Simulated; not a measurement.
# Amorphous 68HfO₂–32La₂O₃ (mol %): distribution of bond angles

Amorphous 68HfO₂–32La₂O₃ (mol %) at 7.32 g/cm³. The cell comes from a melt at 5000 K, run with the pair potential of Pedone and co-workers (2006) and cooled to 300 K at 50 K/ps; then Hf took the place of Zr and La took the place of Nd. After that cell and atoms were relaxed with PBE, which took the density from 7.04 to 7.32 g/cm³.

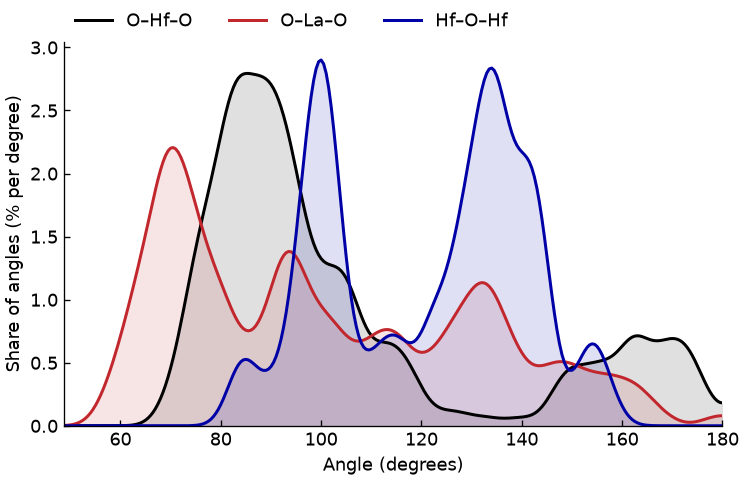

The O–Hf–O angles average 104.9° with a standard deviation of 30.2°; 15 of the 17 Hf atoms have six neighbours and 2 five, counted to 2.8 Å. The O–La–O angles average 100.7° with a standard deviation of 29.9°; 7 of the 16 La atoms have six neighbours, 6 seven, 2 five and 1 eight, counted to 3.1 Å. The Hf–O–Hf angles average 121.2° with a standard deviation of 19.5°. The curves are smoothed by 3°.

Unless a measurement is named, the values are calculated.

The run (cell relaxation, PBE, La16Hf17O58, 91 atoms, k-mesh 1×1×1, cutoff 420 eV) took 4.3 min on 4 threads of Intel Xeon 6975P-C (Granite Rapids), shared host.
